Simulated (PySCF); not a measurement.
**doublet [NO2]2+: levels of theory compared**

Wanted: a comparison of 6 runs (UMP2/STO-6G, NEVPT2(3,3)/STO-6G, UCISD/STO-6G, ROCCSD(T)/STO-6G, UCCSD(T)/STO-6G, FCI/STO-6G) of doublet [NO2]2+. The job is set up through a Python script.

Program for the calculation: PySCF 2.14.0.

### 1 The structure to begin with

[NO2]2+ has 3 atoms, charge +2, and is taken as a doublet. As SMILES of the parent species, `O=[N+]=O`. The shape is that of a GFN2-xTB optimisation. That shape belongs to the parent species and isn't relaxed for this state.

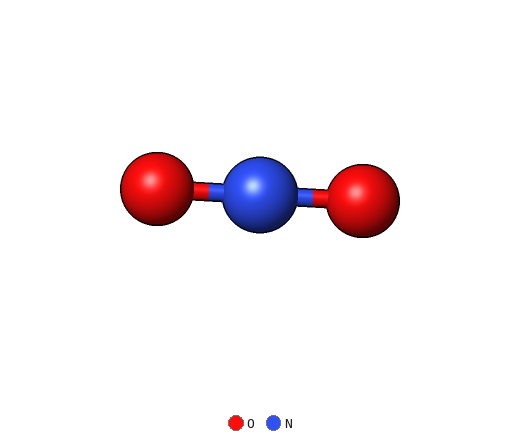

Viewed from a chosen angle; oxygen red, nitrogen blue.

### 2 A single-point energy at UMP2/STO-6G (run 1)

mol.xyz

```xyz
3

O     -0.563200     0.911190    -0.206000
N     -0.000010    -0.000010     0.000000
O      0.563210    -0.911180     0.206000
```

run.py

```python
from pyscf import gto, scf, mp

system = gto.Mole()
system.atom = 'mol.xyz'
system.max_memory = 1860
system.verbose = 3
system.spin = 1
system.charge = 2
system.basis = 'sto-6g'
system.build()

hf = scf.UHF(system)
hf.conv_tol = 1e-10
hf.kernel()
if not hf.converged:
    hf = hf.newton().run(hf.mo_coeff, hf.mo_occ)

pt = mp.MP2(hf, frozen=3).run()
e_tot = pt.e_tot
print('E = %.10f Eh' % e_tot)
```

Started as:

```bash
$ OMP_NUM_THREADS=1 python run.py
```

Standard output:

```text
converged SCF energy = -201.986892564707  <S^2> = 0.93984277  2S+1 = 2.1815983
E(UMP2) = -202.171378701754  E_corr = -0.184486137046951
E(SCS-UMP2) = -202.165765147663  E_corr = -0.178872582955907
E = -202.1713787018 Eh
```

It took 0.7 s on 1 thread of Arm Neoverse V2, shared host; peak memory 0.11 GiB.

### 3 The energy at NEVPT2(3,3)/STO-6G (run 2)

input.py

```python
import numpy
from pyscf import gto, scf, mp, mcscf, mrpt

molecule = gto.M(
    atom=[
    ('O', (-0.563200, 0.911190, -0.206000)),
    ('N', (-0.000010, -0.000010, -0.000000)),
    ('O', (0.563210, -0.911180, 0.206000)),
],
    max_memory=1860,
    charge=2,
    verbose=3,
    basis='sto-6g',
    spin=1,
)

mf = molecule.ROHF()
mf.conv_tol = 1e-10
mf.kernel()
if not mf.converged:
    mf = mf.newton().run(mf.mo_coeff, mf.mo_occ)

pt = mp.MP2(scf.addons.convert_to_uhf(mf)).run()
noons, natorbs = mcscf.addons.make_natural_orbitals(pt)
print('natural occupations', numpy.round(noons[:40], 4))
cas = mcscf.CASSCF(mf, 3, 3)
cas.fix_spin_(ss=0.75)
cas.natorb = True
cas.kernel(natorbs)
e_pt2 = mrpt.NEVPT(cas).kernel()
energy = cas.e_tot + e_pt2
print('E = %.10f Eh' % energy)
```

Started as:

```bash
$ OMP_NUM_THREADS=1 python input.py
```

Standard output:

```text
converged SCF energy = -201.949152229495
E(UMP2) = -202.190014578185  E_corr = -0.240862348689864
E(SCS-UMP2) = -202.180736336959  E_corr = -0.231584107463736
natural occupations [2.     2.     2.     1.9961 1.996  1.9839 1.9752 1.9699 1.946  1.9258
 0.991  0.1002 0.0693 0.034  0.0126]
CASSCF energy = -201.983058253653
CASCI E = -201.983058253653  E(CI) = -5.80813726861712  S^2 = 0.7500000
Sr    (-1)',   E = -0.02004812264508
Si    (+1)',   E = -0.01563265710082
Sijrs (0)  ,   E = -0.05334119079686
Sijr  (+1) ,   E = -0.04892789053880
Srsi  (-1) ,   E = -0.01269868534283
Srs   (-2) ,   E = -0.00013334796661
Sij   (+2) ,   E = -0.00537316240511
Sir   (0)' ,   E = -0.05881206638268
Nevpt2 Energy = -0.214967123178777
E = -202.1980253768 Eh
```

Run time: 0.78 s. Hardware: 1 thread of Arm Neoverse V2, shared host; peak memory 0.12 GiB.

Runs 3 to 4 aren't shown in full; the table further down has their settings and results.

### 4 A single-point energy at UCCSD(T)/STO-6G (run 5)

run.py

```python
from pyscf import gto, scf, cc

system = gto.Mole()
system.atom = '''
O     -0.563200     0.911190    -0.206000
N     -0.000010    -0.000010     0.000000
O      0.563210    -0.911180     0.206000
'''
system.charge = 2
system.verbose = 3
system.max_memory = 1860
system.spin = 1
system.basis = 'sto-6g'
system.build()

mf = scf.UHF(system)
mf.conv_tol = 1e-10
mf.kernel()
if not mf.converged:
    mf = mf.newton().run(mf.mo_coeff, mf.mo_occ)

mycc = cc.CCSD(mf, frozen=3)
mycc.kernel()
e_t = mycc.ccsd_t()
e_tot = mycc.e_tot + e_t
print(f'total energy: {e_tot:.8f} hartree')
```

Started as:

```bash
$ OMP_NUM_THREADS=1 python run.py
```

Standard output:

```text
converged SCF energy = -201.986892564707  <S^2> = 0.93984277  2S+1 = 2.1815983
E(UCCSD) = -202.2009128700758  E_corr = -0.2140203053686717
UCCSD(T) correction = -0.0103441094062195
total energy: -202.21125698 hartree
```

Run time: 0.78 s. Hardware: 1 thread of Arm Neoverse V2, shared host; peak memory 0.099 GiB.

### 5 A single-point energy at FCI/STO-6G (run 6)

input.py

```python
from pyscf import gto, scf, mcscf

system = gto.Mole()
system.atom = '''
O     -0.563200     0.911190    -0.206000
N     -0.000010    -0.000010     0.000000
O      0.563210    -0.911180     0.206000
'''
system.verbose = 3
system.basis = 'sto-6g'
system.spin = 1
system.charge = 2
system.max_memory = 1860
system.build()

calc0 = scf.ROHF(system)
calc0.conv_tol = 1e-10
calc0.kernel()
if not calc0.converged:
    calc0 = calc0.newton().run(calc0.mo_coeff, calc0.mo_occ)

cas = mcscf.CASCI(calc0, calc0.mo_coeff.shape[-1] - 3, (system.nelec[0] - 3, system.nelec[1] - 3))  # full CI above the frozen core
cas.fix_spin_(ss=0.75)
cas.kernel()
e_final = cas.e_tot
print('E = %.10f Eh' % e_final)
```

Started as:

```bash
$ OMP_NUM_THREADS=1 python input.py
```

Standard output:

```text
converged SCF energy = -201.949152229495
CASCI E = -202.214181591548  E(CI) = -77.1971227897320  S^2 = 0.7500000
E = -202.2141815915 Eh
```

Run time: 9 s. Hardware: 1 thread of Arm Neoverse V2, shared host; peak memory 0.2 GiB.

### 6 The series

```
run               level  energy (Eh)  correlation energy (mEh)   ⟨S²⟩  wall time
  1         UMP2/STO-6G  -202.171379                    -184.5  0.940      0.7 s
  2  NEVPT2(3,3)/STO-6G  -202.198025                         –      –     0.78 s
  3        UCISD/STO-6G  -202.184282                    -197.4  0.940     0.74 s
  4    ROCCSD(T)/STO-6G  -202.210586                    -261.4  0.750      0.8 s
  5     UCCSD(T)/STO-6G  -202.211257                    -224.4  0.940     0.78 s
  6          FCI/STO-6G  -202.214182                    -265.0      –        9 s
```

### 7 What came out

| quantity | value |
| --- | --- |
| run 6: total energy | -202.21418 Eh |
| run 6: correlation energy (3 core orbitals frozen) | -265.0 mEh |

What this shows: Against full CI in this basis: UMP2 +42.8 mEh; NEVPT2(3,3) +16.2 mEh; UCISD +29.9 mEh; ROCCSD(T) +3.6 mEh; UCCSD(T) +2.9 mEh. Spin contamination: run 1 ⟨S²⟩ = 0.94, run 3 ⟨S²⟩ = 0.94, run 5 ⟨S²⟩ = 0.94. All runs together took 13 s, the longest 9 s.
